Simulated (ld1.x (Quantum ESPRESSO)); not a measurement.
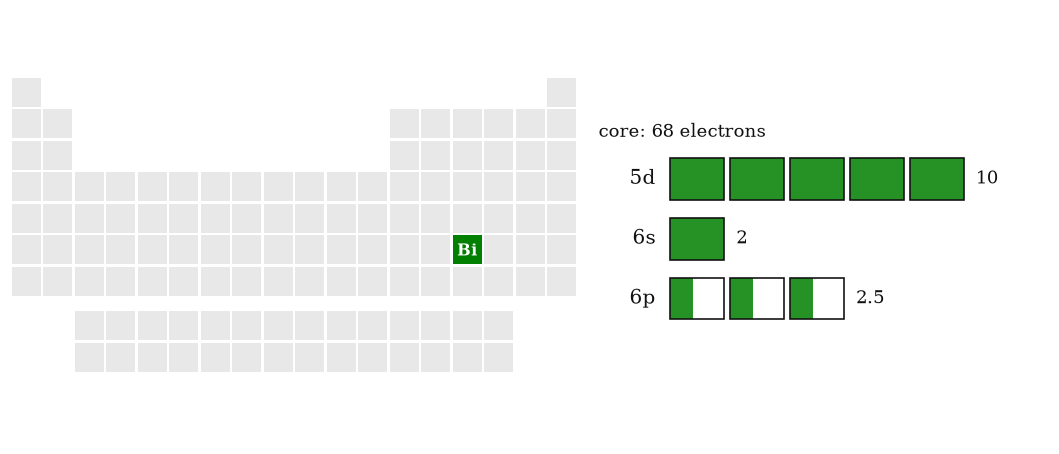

Fig. 1: Left, the place of bismuth in the periodic table; right, the valence shells of the reference configuration: a box for each of the 2l + 1 orbitals, shaded by the share of the shell that is filled, with the electron count at the right.

# Pseudopotential generation for Bi

System: bismuth (Bi, Z = 83), core [Xe] 4f14, reference valence 5d10 6s2 6p2.5 (an ion of charge +0.5), valence charge 15.
Method: RRKJ potential, LDA (PZ), scalar-relativistic, made with ld1.x (Quantum ESPRESSO) 7.5.

## The input
```
 &input
   title='Bi', zed=83., rel=1, dft='PZ', iswitch=3,
   config='[Xe] 4f14 5d10 6s2 6p2.5',
   nld=3, rlderiv=2.00, eminld=-4.0, emaxld=5.0, deld=0.02
 /
 &inputp
   pseudotype=2, tm=.false., lloc=1,
   nlcc=.false.,
   file_pseudopw='Bi.UPF', file_wfcaegen='ae.wfc', file_wfcncgen='nc.wfc', file_beta='beta', file_chi='chi'
 /
3
6S  1  0   2.00   0.00  1.85  1.85  0.0
5D  3  2  10.00   0.00  1.75  1.75  0.0
6P  2  1   2.50   0.00  1.80  1.80  0.0
 &test
   configts(1)='5d10 6s2 6p2.5'
 /
```

Run as:
```bash
ld1.x < Bi.in > Bi.out
```

## Output
```
     Program LD1 v.7.5
     --------------------------- All-electron run ----------------------------

     Bi
     scalar relativistic calculation

     atomic number is 83.00
     dft =PZ   lsd =0 sic =0 latt =0  beta=0.20 tr2=1.0E-14
     Exchange-correlation= PZ
                           (   1   1   0   0   0   0   0)
     mesh =1283 r(mesh) = 100.09897 a.u. xmin = -7.00 dx = 0.01250
     1 Ry =  13.60569312 eV, c = 137.03599908

     n l     nl                  e(Ry)          e(Ha)          e(eV)
     1 0     1S 1( 2.00)     -6660.5940     -3330.2970    -90621.9979
     2 0     2S 1( 2.00)     -1197.0524      -598.5262    -16286.7270
     2 1     2P 1( 6.00)     -1024.2015      -512.1007    -13934.9708
     3 0     3S 1( 2.00)      -289.1466      -144.5733     -3934.0400
     3 1     3P 1( 6.00)      -239.7831      -119.8916     -3262.4156
     4 0     4S 1( 2.00)       -66.5316       -33.2658      -905.2090
     4 1     4P 1( 6.00)       -50.3575       -25.1788      -685.1488
     3 2     3D 1(10.00)      -190.1855       -95.0927     -2587.6050
     5 0     5S 1( 2.00)       -11.9023        -5.9511      -161.9385
     5 1     5P 1( 6.00)        -7.3402        -3.6701       -99.8679
     4 2     4D 1(10.00)       -31.8851       -15.9426      -433.8196
     4 3     4F 1(14.00)       -11.5297        -5.7648      -156.8693
     5 2     5D 1(10.00)        -2.2843        -1.1422       -31.0795
     6 0     6S 1( 2.00)        -1.3568        -0.6784       -18.4596
     6 1     6P 1( 2.50)        -0.5963        -0.2982        -8.1134

     final scf error:  3.2E-15 reached in  26 iterations

     Etot =  -43038.400655 Ry,  -21519.200327 Ha, -585567.271811 eV

     Ekin =   48824.562784 Ry,   24412.281392 Ha,  664292.018108 eV
     Encl = -107596.655331 Ry,  -53798.327666 Ha,-1463927.073500 eV
     Eh   =   16499.770247 Ry,    8249.885123 Ha,  224490.810579 eV
     Exc  =    -766.078354 Ry,    -383.039177 Ha,  -10423.026998 eV

     normalization and overlap integrals

     s(1S/1S) =  1.000000  <r> =   0.0158  <r2> =    0.0003  r(max) =   0.0096
     s(2S/2S) =  1.000000  <r> =   0.0665  <r2> =    0.0052  r(max) =   0.0561
     s(2P/2P) =  1.000000  <r> =   0.0606  <r2> =    0.0045  r(max) =   0.0471
     s(3S/3S) =  1.000000  <r> =   0.1717  <r2> =    0.0337  r(max) =   0.1582
     s(3P/3P) =  1.000000  <r> =   0.1738  <r2> =    0.0350  r(max) =   0.1582
     s(4S/4S) =  1.000000  <r> =   0.3773  <r2> =    0.1606  r(max) =   0.3565
     s(4P/4P) =  1.000000  <r> =   0.4029  <r2> =    0.1844  r(max) =   0.3748
     s(3D/3D) =  1.000000  <r> =   0.1575  <r2> =    0.0290  r(max) =   0.1295
     s(5S/5S) =  1.000000  <r> =   0.8299  <r2> =    0.7716  r(max) =   0.7739
     s(5P/5P) =  1.000000  <r> =   0.9475  <r2> =    1.0122  r(max) =   0.8553
     s(4D/4D) =  1.000000  <r> =   0.4227  <r2> =    0.2062  r(max) =   0.3795
     s(4F/4F) =  1.000000  <r> =   0.4411  <r2> =    0.2322  r(max) =   0.3434
     s(5D/5D) =  1.000000  <r> =   1.2346  <r2> =    1.7654  r(max) =   1.0316
     s(6S/6S) =  1.000000  <r> =   2.1434  <r2> =    5.1889  r(max) =   1.8564
     s(6P/6P) =  1.000000  <r> =   2.8995  <r2> =    9.6274  r(max) =   2.4137

     ------------------------ End of All-electron run ------------------------

     --------------------- Generating NC pseudopotential ---------------------

      Generating local pot.: lloc=1, matching radius rcloc =   1.8000

      Wfc   6S  rcut= 1.833  Estimated cut-off energy=       36.61 Ry
     l=   0 Node at 0.72699142
      This function has    1 nodes for 0 < r <    1.833

 %%%%%%%%%%%%%%%%%%%%%%%%%%%%%%%%%%%%%%%%%%%%%%%%%%%%%%%%%%%%%%%%%%%%%%%%%%%%%%
     Error in routine compute_phi (1):
     phi has nodes before r_c
 %%%%%%%%%%%%%%%%%%%%%%%%%%%%%%%%%%%%%%%%%%%%%%%%%%%%%%%%%%%%%%%%%%%%%%%%%%%%%%

     stopping ...
```

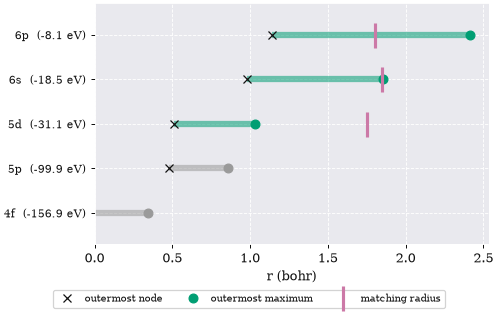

Fig. 2: Outer shells of the all-electron reference atom: each bar runs from the outermost node (or the nucleus) to the outermost maximum of u(r); the tick is the radius chosen for the pseudo-wave. Shells without a tick have no pseudo-wave of their own. Levels, nodes and maxima are from ld1.x, scalar-relativistic.

- Radii against the shells: 5d: 1.75 bohr, outside the maximum; 6s: 1.85 bohr, between node and maximum; 6p: 1.80 bohr, between node and maximum.

## Outcome

| quantity | value |
| --- | --- |
| outcome | ended with an error |
| hardware | 1 CPU thread, shared host |

## Diagnosis

The generator stopped with the message “compute_phi: phi has nodes before r_c”. In words: the RRKJ expansion in Bessel functions gave a pseudo-wave with a node inside its radius.

Cost: the run behind this lasted 0.13 s of wall time on one thread (processor not recorded).
